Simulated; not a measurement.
**Run report: WH₅Cl₂F, geometry relaxation**

System: WH₅Cl₂F.
Method: RKS PBE/def2-SVP.

The input holds or restrains some coordinates. It belongs to a series of runs on one base structure; here: pulled along the bonds that form and break, towards end A. Figures and captions count atoms from 1; the log counts them from 0 in places.

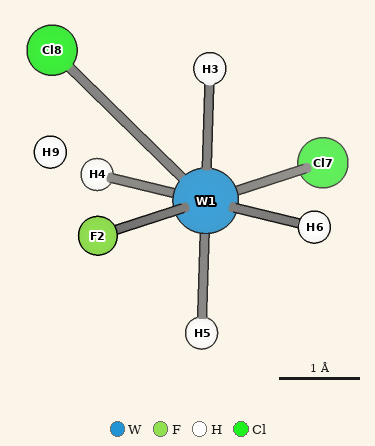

The input geometry (ball-and-stick view, seen at a tilt; atoms are numbered from 1 in the order of the input). Sticks mark near contacts. Bond lengths as drawn: Cl–W 2.39 to 2.69 Å, F–W 2.20 Å and H–W 1.72 Å.

### Input file
```yaml
crystal:
  periodic: [false, false, false]
  atoms:
    - { symbol: W, position_ang: [0.0, 0.0, 0.0] }
    - { symbol: F, position_ang: [0.0, 0.0, 2.2] }
    - { symbol: H, position_ang: [1.72, 0.0, 0.0] }
    - { symbol: H, position_ang: [0.0, 1.72, 0.0] }
    - { symbol: H, position_ang: [-1.72, 0.0, 0.0] }
    - { symbol: H, position_ang: [0.0, -1.72, 0.0] }
    - { symbol: Cl, position_ang: [0.0, 0.0, -2.39] }
    - { symbol: Cl, position_ang: [1.7678, 1.8416, 0.8482] }
    - { symbol: H, position_ang: [0.8742, 0.9107, 2.0396] }
basis:
  gaussian: { orbitals: def2-SVP }
hamiltonian:
  xc: pbe
relax:
  f_tol: 0.15
  max_steps: 25
  restrain:
    - { distance: [0, 7], at: 3.59, k: 30.0 }
    - { distance: [8, 1], at: 2.12, k: 30.0 }
    - { distance: [0, 1], at: 1.85, k: 30.0 }
    - { distance: [8, 7], at: 1.37, k: 30.0 }
```

Launched with:
```bash
dft run input.yaml --threads 2 --pin off --max-ram 3072MiB --backend cpu --events-out ev --progress --plain --runs-dir out
```

### What the program printed
```
The last accepted step is kept in [file] (removed where the run ends without a failure and the disk answers)
Engine: dft, aarch64-unknown-linux-gnu
Functional definition: PBE
  parameter kappa = 0.804
  parameter beta = 0.06672455060314922
  exchange = pbe_x(kappa = kappa, mu = beta*pi^2/3)
  correlation = pbe_c(beta = beta)
1135 factors; their error is unknown
mean field evaluation 1: about -29639.2988 eV, gradient 3.3e1 eV
mean field evaluation 2: about -29608.8131 eV, gradient 1.0e2 eV
mean field evaluation 4: about -29632.0734 eV, gradient 5.3e1 eV
mean field evaluation 8: about -29642.0859 eV, gradient 9.9e0 eV
mean field evaluation 16: about -29642.4630 eV, gradient 6.2e-5 eV
mean field evaluation 32: about -29632.3103 eV, gradient 3.6e1 eV
mean field evaluation 64: about -29640.5889 eV, gradient 7.1e0 eV
mean field -29642.46300513 eV, -1089.3404230556 hartree, gradient 7.6e-6 eV, S^2 0.000000; 10 other end points of the search recorded, 0 dependent functions left out
the calculation of the forces begins
reference -29642.46306519 eV, -1089.3404252625 hartree; 31, 31 occupied and 76, 76 virtual orbitals, 1135 factors
relax step   1: F+E_penalty+E_count = -29642.46300513 eV  Δ(F+E_penalty+E_count) = +0.000e0 eV  max|allowed force component| = 3.504e0 eV/Å  E_restraint = 26.99908933 eV  max|allowed force component, restraints' pulls added| = 2.351e1 eV/Å  Δτ_max = 0.0000 Å  (323 SCF iters, accepted)
  distance W 0 - Cl 7 = 2.6900 Å
  distance H 8 - F 1 = 1.2725 Å
  distance W 0 - F 1 = 2.2000 Å
  distance H 8 - Cl 7 = 1.7563 Å
these checks for a lower state are left out or cut short: starts, cluster_reference, orbital_swaps, neighbouring_geometries, increment
1135 factors; their error is unknown
mean field evaluation 96: about -29642.1899 eV, gradient 1.1e-4 eV
mean field -29642.18991153 eV, -1089.3303870508 hartree, gradient 1.0e-5 eV, S^2 0.000000; 1 other end points of the search recorded, 0 dependent functions left out
[... from here on the field's lines of each further geometry are left out, up to the last ...]
relax step   2: F+E_penalty+E_count = -29642.18991153 eV  Δ(F+E_penalty+E_count) = +2.731e-1 eV  max|allowed force component| = 5.592e0 eV/Å  E_restraint = 12.22923714 eV  max|allowed force component, restraints' pulls added| = 1.708e1 eV/Å  Δτ_max = 0.1938 Å  (79 SCF iters, accepted)
relax step   3: F+E_penalty+E_count = -29642.68597769 eV  Δ(F+E_penalty+E_count) = -4.961e-1 eV  max|allowed force component| = 5.885e0 eV/Å  E_restraint = 4.19963897 eV  max|allowed force component, restraints' pulls added| = 8.485e0 eV/Å  Δτ_max = 0.1948 Å  (50 SCF iters, accepted)
relax step   4: F+E_penalty+E_count = -29643.93037368 eV  Δ(F+E_penalty+E_count) = -1.244e0 eV  max|allowed force component| = 4.690e0 eV/Å  E_restraint = 0.93249144 eV  max|allowed force component, restraints' pulls added| = 3.866e0 eV/Å  Δτ_max = 0.1947 Å  (45 SCF iters, accepted)
relax step   5: F+E_penalty+E_count = -29645.39711993 eV  Δ(F+E_penalty+E_count) = -1.467e0 eV  max|allowed force component| = 2.406e0 eV/Å  E_restraint = 0.24042781 eV  max|allowed force component, restraints' pulls added| = 1.755e0 eV/Å  Δτ_max = 0.1946 Å  (41 SCF iters, accepted)
relax step   6: F+E_penalty+E_count = -29646.34855423 eV  Δ(F+E_penalty+E_count) = -9.514e-1 eV  max|allowed force component| = 1.208e0 eV/Å  E_restraint = 0.03111219 eV  max|allowed force component, restraints' pulls added| = 1.208e0 eV/Å  Δτ_max = 0.1946 Å  (38 SCF iters, accepted)
relax step   7: F+E_penalty+E_count = -29646.98763933 eV  Δ(F+E_penalty+E_count) = -6.391e-1 eV  max|allowed force component| = 1.016e0 eV/Å  E_restraint = 0.00924103 eV  max|allowed force component, restraints' pulls added| = 7.024e-1 eV/Å  Δτ_max = 0.1951 Å  (37 SCF iters, accepted)
relax step   8: F+E_penalty+E_count = -29647.39437484 eV  Δ(F+E_penalty+E_count) = -4.067e-1 eV  max|allowed force component| = 9.013e-1 eV/Å  E_restraint = 0.01266055 eV  max|allowed force component, restraints' pulls added| = 5.253e-1 eV/Å  Δτ_max = 0.1986 Å  (38 SCF iters, accepted)
relax step   9: F+E_penalty+E_count = -29647.57733867 eV  Δ(F+E_penalty+E_count) = -1.830e-1 eV  max|allowed force component| = 8.560e-1 eV/Å  E_restraint = 0.01652944 eV  max|allowed force component, restraints' pulls added| = 4.418e-1 eV/Å  Δτ_max = 0.1938 Å  (37 SCF iters, accepted)
relax step  10: F+E_penalty+E_count = -29647.64720884 eV  Δ(F+E_penalty+E_count) = -6.987e-2 eV  max|allowed force component| = 9.016e-1 eV/Å  E_restraint = 0.01996162 eV  max|allowed force component, restraints' pulls added| = 3.579e-1 eV/Å  Δτ_max = 0.1945 Å  (37 SCF iters, accepted)
relax step  11: F+E_penalty+E_count = -29647.69189614 eV  Δ(F+E_penalty+E_count) = -4.469e-2 eV  max|allowed force component| = 8.917e-1 eV/Å  E_restraint = 0.02175209 eV  max|allowed force component, restraints' pulls added| = 4.429e-1 eV/Å  Δτ_max = 0.1957 Å  (37 SCF iters, accepted)
relax step  12: F+E_penalty+E_count = -29647.71319731 eV  Δ(F+E_penalty+E_count) = -2.130e-2 eV  max|allowed force component| = 1.220e0 eV/Å  E_restraint = 0.02295164 eV  max|allowed force component, restraints' pulls added| = 4.153e-1 eV/Å  Δτ_max = 0.1936 Å  (37 SCF iters, accepted)
relax step  13: F+E_penalty+E_count = -29647.73035955 eV  Δ(F+E_penalty+E_count) = -1.716e-2 eV  max|allowed force component| = 1.048e0 eV/Å  E_restraint = 0.02464552 eV  max|allowed force component, restraints' pulls added| = 2.711e-1 eV/Å  Δτ_max = 0.0569 Å  (32 SCF iters, accepted)
relax step  14: F+E_penalty+E_count = -29647.74905778 eV  Δ(F+E_penalty+E_count) = -1.870e-2 eV  max|allowed force component| = 1.042e0 eV/Å  E_restraint = 0.03142614 eV  max|allowed force component, restraints' pulls added| = 1.578e-1 eV/Å  Δτ_max = 0.0806 Å  (33 SCF iters, accepted)
the calculation of the forces begins
reference -29647.75645112 eV, -1089.5349536075 hartree; 31, 31 occupied and 76, 76 virtual orbitals, 1135 factors
relax step  15: F+E_penalty+E_count = -29647.75638793 eV  Δ(F+E_penalty+E_count) = -7.330e-3 eV  max|allowed force component| = 1.046e0 eV/Å  E_restraint = 0.03424251 eV  max|allowed force component, restraints' pulls added| = 8.935e-2 eV/Å  Δτ_max = 0.0624 Å  (33 SCF iters, accepted)
```

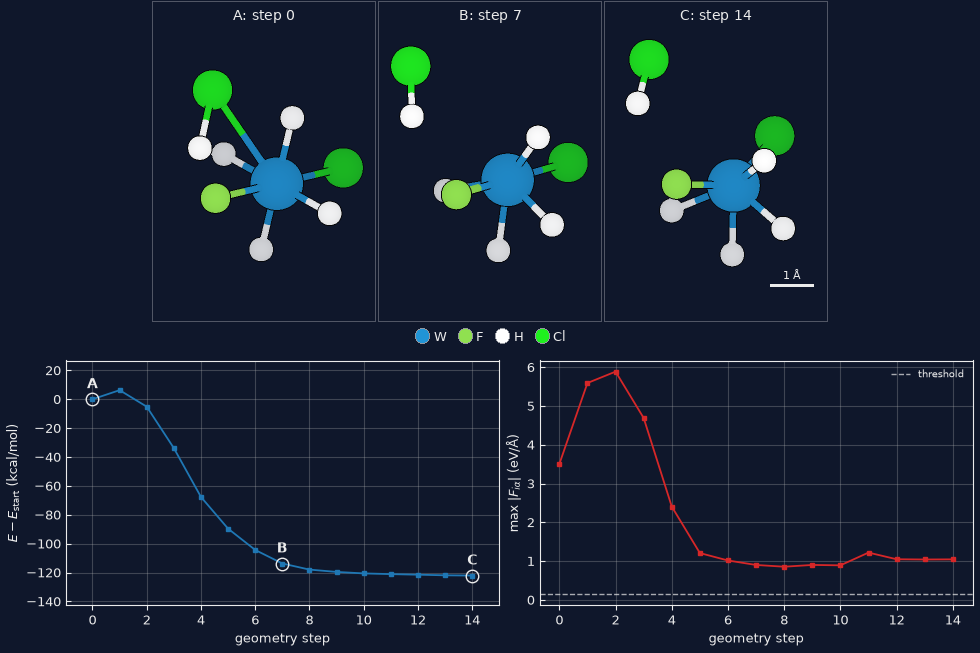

Frames of the restrained relaxation (ball-and-stick view, seen at a tilt) above the curves, on which the letters mark them (the first geometry is step 0 here and step 1 in the log).

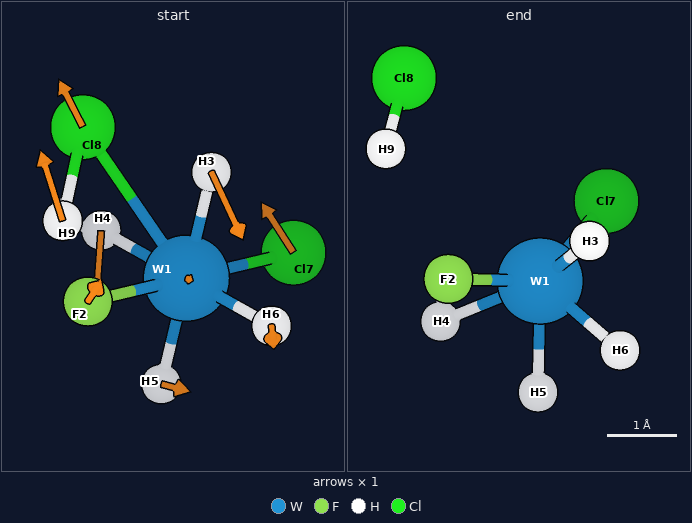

Before (left) and after (right) the restrained relaxation, at one scale (ball-and-stick view, seen at a tilt). The orange arrows give the displacements, at true length. After 14 geometry steps the energy has fallen by 122.1 kcal/mol. Largest force component: 3.5 eV/Å at the start, 1 eV/Å at the end. The largest moves after the best rigid fit, 1.34 Å, are those of H3 and H4. By element the largest moves are H 1.34 Å, Cl 0.90 Å, F 0.54 Å, W 0.14 Å. Among the contacts that change: W1–Cl8 2.690 → 3.586 Å, Cl8–H9 1.756 → 1.338 Å, W1–F2 2.200 → 1.885 Å, W1–Cl7 2.390 → 2.236 Å. New bonds form: Cl8–H9 (1.76 → 1.34 Å). Bonds break: W1–Cl8 (2.69 → 3.59 Å). Among the angles that change: H4–W1–H6 180.0° → 123.1°, H3–W1–H5 180.0° → 124.0°, H3–W1–H4 90.0° → 145.1°. (Atoms are counted from 1 in the order of the input.)

```
  distance W 0 - Cl 7 = 3.5865 Å
  distance H 8 - F 1 = 2.1214 Å
  distance W 0 - F 1 = 1.8848 Å
  distance H 8 - Cl 7 = 1.3375 Å
1135 factors; their error is unknown
mean field -29647.75638793 eV, -1089.5349512855 hartree, gradient 1.6e-5 eV, S^2 0.000000; 1 other end points of the search recorded, 0 dependent functions left out
the calculation of the forces begins
reference -29647.75645112 eV, -1089.5349536075 hartree; 31, 31 occupied and 76, 76 virtual orbitals, 1135 factors
Total energy: -29647.75645112 eV, -1089.5349536075 hartree
Atom 0 at    -0.037284    -0.059381    -0.120359 Å, force    -0.099077    -0.144407    -0.951328 eV/Å
Atom 1 at     0.197496     0.177568     1.734708 Å, force     0.138227     0.172739     1.045510 eV/Å
Atom 2 at     1.197542    -1.170494     0.401703 Å, force    -0.079277     0.061156    -0.036074 eV/Å
Atom 3 at    -1.159278     1.161334     0.388087 Å, force     0.038619    -0.033121     0.027179 eV/Å
Atom 4 at    -1.681627    -0.441693    -0.192928 Å, force     0.085691    -0.008350    -0.010954 eV/Å
Atom 5 at    -0.444163    -1.694202    -0.239090 Å, force     0.004059     0.062758     0.009821 eV/Å
Atom 6 at     0.611548     0.639611    -2.142488 Å, force     0.022823     0.007817    -0.042023 eV/Å
Atom 7 at     2.322820     2.410126     0.972456 Å, force    -0.559205    -0.556751     0.563282 eV/Å
Atom 8 at     1.634946     1.729431     1.895711 Å, force     0.448140     0.438160    -0.605413 eV/Å
Dipole moment:     0.000404     0.017900    -0.209900 e Å
```

### Trajectory as extended XYZ (Å, eV, eV/Å), 12 of the 15 frames kept, from step=1 to step=15
```
9
Properties=species:S:1:pos:R:3:forces:R:3 step=1 energy=-29642.46301
W     0.0000    0.0000    0.0000    3.0717   3.5041  -2.9005
F     0.0000    0.0000    2.2000    1.5099   1.6016  -1.7946
H     1.7200    0.0000    0.0000    1.4894  -3.0361   0.6461
H     0.0000    1.7200    0.0000   -2.7145   1.5410  -0.5159
H    -1.7200    0.0000    0.0000   -1.1607  -1.3901   0.9710
H     0.0000   -1.7200    0.0000   -1.1156  -1.0826  -0.0850
Cl    0.0000    0.0000   -2.3900    0.1116   0.1294   2.8042
Cl    1.7678    1.8416    0.8482   -0.5350  -0.4414   1.1816
H     0.8742    0.9107    2.0396   -0.6568  -0.8259  -0.3070
9
Properties=species:S:1:pos:R:3:forces:R:3 step=2 energy=-29642.18991
W    -0.0874   -0.0878   -0.0103    5.5919   5.3761  -1.0050
F    -0.0724   -0.0751    2.1026    0.7907   0.8679  -2.5301
H     1.7290   -0.0364    0.0099    0.8427  -2.5822   0.3384
H    -0.0309    1.7299   -0.0041   -2.6457   0.9255   0.0206
H    -1.7421   -0.0187    0.0121   -2.1794  -1.5354   0.4830
H    -0.0152   -1.7412   -0.0014   -1.6185  -2.1927   0.0958
Cl    0.0006    0.0008   -2.3589    0.0353  -0.0027   2.3645
Cl    1.8653    1.9459    0.9792   -1.5630  -1.6067   1.3892
H     0.9950    1.0348    1.9687    0.7460   0.7502  -1.1564
9
Properties=species:S:1:pos:R:3:forces:R:3 step=4 energy=-29643.93037
W    -0.1073   -0.1284   -0.0171    4.6415   4.6904  -0.1807
F    -0.1963   -0.2051    1.8695    0.4350   0.4173  -0.7886
H     1.7550   -0.1510    0.0086    0.0452  -2.1948   0.1160
H    -0.1545    1.7513   -0.0011   -2.2819  -0.1233   0.0332
H    -1.8297   -0.1036    0.0076   -1.0199  -1.5732  -0.0805
H    -0.1129   -1.8359   -0.0058   -1.7387  -1.0953  -0.1820
Cl    0.0023   -0.0008   -2.2933    0.0551   0.0147   0.9668
Cl    2.0411    2.1311    1.2005   -1.0973  -1.1295   0.5801
H     1.2442    1.2947    1.9289    0.9610   0.9938  -0.4642
9
Properties=species:S:1:pos:R:3:forces:R:3 step=5 energy=-29645.39712
W    -0.0387   -0.0668   -0.0583    2.2241   2.4062  -0.4773
F    -0.1557   -0.1675    1.7994    0.4557   0.4208   0.1090
H     1.7610   -0.3078    0.0152   -0.3596  -1.7200   0.2188
H    -0.3199    1.7416    0.0036   -1.7550  -0.6250   0.1337
H    -1.8387   -0.2132   -0.0066    0.4090  -0.8760  -0.0384
H    -0.2352   -1.8472   -0.0222   -0.9682   0.4313  -0.1108
Cl    0.0142    0.0081   -2.2866    0.1007   0.0727   0.0773
Cl    2.1454    2.2420    1.3217   -1.0498  -1.0956   0.4120
H     1.3095    1.3629    1.9316    0.9431   0.9856  -0.3244
9
Properties=species:S:1:pos:R:3:forces:R:3 step=6 energy=-29646.34855
W     0.0125   -0.0160   -0.1086    0.6461   0.7309  -0.3893
F    -0.1006   -0.1172    1.7483    0.4506   0.4179   0.4065
H     1.7285   -0.4856    0.0383   -0.4088  -1.1655   0.2833
H    -0.5057    1.6862    0.0200   -1.2082  -0.5781   0.1989
H    -1.7817   -0.2840   -0.0124    0.8312  -0.2320  -0.0273
H    -0.3179   -1.7872   -0.0331   -0.2957   0.8641  -0.1072
Cl    0.0279    0.0193   -2.3153    0.1050   0.0871  -0.4121
Cl    2.2170    2.3181    1.4059   -1.0455  -1.0935   0.3442
H     1.3622    1.4186    1.9546    0.9254   0.9691  -0.2969
9
Properties=species:S:1:pos:R:3:forces:R:3 step=7 energy=-29646.98764
W     0.0372    0.0082   -0.1461    0.2409   0.2338  -0.4976
F    -0.0397   -0.0630    1.7180    0.3573   0.3552   0.4698
H     1.6772   -0.6555    0.0809   -0.4576  -0.6559   0.2609
H    -0.6856    1.6173    0.0506   -0.7024  -0.5573   0.2070
H    -1.6998   -0.3037   -0.0193    0.6359   0.0136   0.0041
H    -0.3504   -1.7047   -0.0536   -0.0459   0.6596  -0.0844
Cl    0.0482    0.0364   -2.3587    0.1047   0.0901  -0.3545
Cl    2.2481    2.3528    1.4242   -0.9704  -1.0164   0.3418
H     1.4067    1.4646    2.0018    0.8375   0.8773  -0.3472
9
Properties=species:S:1:pos:R:3:forces:R:3 step=9 energy=-29647.57734
W     0.0596    0.0211   -0.2085    0.0374  -0.0008  -0.5993
F     0.0792    0.0609    1.6671    0.1555   0.1900   0.7427
H     1.4940   -0.9262    0.2104   -0.2075   0.0555   0.0373
H    -0.9812    1.3903    0.1638    0.0575  -0.2179   0.0521
H    -1.5881   -0.2925   -0.0250   -0.0153   0.0246  -0.0379
H    -0.3770   -1.5997   -0.1074    0.0013  -0.0197  -0.0606
Cl    0.1730    0.1513   -2.4440    0.1000   0.1044  -0.0169
Cl    2.2715    2.3824    1.3417   -0.8032  -0.8560   0.5011
H     1.5111    1.5647    2.0997    0.6743   0.7198  -0.6185
9
Properties=species:S:1:pos:R:3:forces:R:3 step=10 energy=-29647.64721
W     0.0346   -0.0084   -0.2011    0.0594   0.0582  -0.9016
F     0.1093    0.0981    1.6741    0.1456   0.1680   0.7488
H     1.4154   -0.9768    0.2549   -0.0164   0.0029   0.0621
H    -1.0325    1.3024    0.2111    0.0198  -0.0121   0.0558
H    -1.6083   -0.3147   -0.0244   -0.1087  -0.0256  -0.0497
H    -0.4073   -1.6232   -0.1167   -0.0213  -0.1100  -0.0801
Cl    0.3091    0.2891   -2.4256    0.0417   0.0457   0.2897
Cl    2.2727    2.3856    1.2501   -0.7560  -0.8148   0.5815
H     1.5490    1.6002    2.0755    0.6358   0.6877  -0.7065
9
Properties=species:S:1:pos:R:3:forces:R:3 step=11 energy=-29647.69190
W     0.0016   -0.0440   -0.1913    0.1476   0.1487  -0.8917
F     0.1374    0.1297    1.6764    0.1040   0.1444   0.7994
H     1.3646   -1.0156    0.3061   -0.0844  -0.0085  -0.0548
H    -1.0636    1.2532    0.2582    0.0147  -0.0624  -0.0440
H    -1.6528   -0.3464   -0.0355    0.0039  -0.0542  -0.0554
H    -0.4372   -1.6703   -0.1418   -0.0316  -0.0060  -0.0758
Cl    0.4375    0.4256   -2.3692   -0.0515  -0.0528   0.4429
Cl    2.2700    2.3848    1.1545   -0.6810  -0.7419   0.6361
H     1.5845    1.6353    2.0405    0.5782   0.6327  -0.7567
9
Properties=species:S:1:pos:R:3:forces:R:3 step=12 energy=-29647.71320
W    -0.0201   -0.0679   -0.1644    0.0995   0.1778  -1.2203
F     0.1473    0.1518    1.6944    0.1279   0.0920   0.8097
H     1.3105   -1.0583    0.3211    0.0911  -0.1150   0.1346
H    -1.0894    1.2076    0.2755   -0.1078   0.1006   0.0967
H    -1.6760   -0.3883   -0.0454    0.0173  -0.0181  -0.0814
H    -0.4672   -1.6966   -0.1644    0.0101   0.0144  -0.0664
Cl    0.5508    0.5485   -2.2716   -0.1409  -0.1479   0.4153
Cl    2.2773    2.3923    1.0711   -0.6264  -0.6857   0.6374
H     1.6087    1.6631    1.9815    0.5293   0.5820  -0.7254
9
Properties=species:S:1:pos:R:3:forces:R:3 step=14 energy=-29647.74906
W    -0.0257   -0.0636   -0.1313   -0.1479  -0.0663  -0.9331
F     0.1785    0.1774    1.7235    0.1710   0.1013   1.0420
H     1.2411   -1.1434    0.3876   -0.0761   0.0450  -0.0147
H    -1.1344    1.1798    0.3590    0.0272  -0.0452  -0.0344
H    -1.6775   -0.4246   -0.1449    0.0835   0.0085  -0.0280
H    -0.4590   -1.6933   -0.2437    0.0308   0.0596   0.0361
Cl    0.5836    0.5987   -2.1805    0.0195   0.0133  -0.0075
Cl    2.3037    2.4121    1.0051   -0.5450  -0.5778   0.5454
H     1.6316    1.7092    1.9231    0.4370   0.4616  -0.6058
9
Properties=species:S:1:pos:R:3:forces:R:3 step=15 energy=-29647.75639
W    -0.0373   -0.0594   -0.1204   -0.0991  -0.1444  -0.9513
F     0.1975    0.1776    1.7347    0.1382   0.1727   1.0455
H     1.1975   -1.1705    0.4017   -0.0793   0.0612  -0.0361
H    -1.1593    1.1613    0.3881    0.0386  -0.0331   0.0272
H    -1.6816   -0.4417   -0.1929    0.0857  -0.0083  -0.0110
H    -0.4442   -1.6942   -0.2391    0.0041   0.0628   0.0098
Cl    0.6115    0.6396   -2.1425    0.0228   0.0078  -0.0420
Cl    2.3228    2.4101    0.9725   -0.5592  -0.5568   0.5633
H     1.6349    1.7294    1.8957    0.4481   0.4382  -0.6054
```

### Summary

- outcome: converged under the restraints of the input
- total energy: −29647.7565 eV
- mean-field energy: −29647.7565 eV
- largest force (length of the vector) at the end, held atoms and coordinates included: 1.069 eV/Å
- hardware: 2 threads of Arm Neoverse N1, 24 GiB of memory available, shared host
- wall time: 83 s (CPU time 2.7 min)
- peak memory: 0.22 GiB
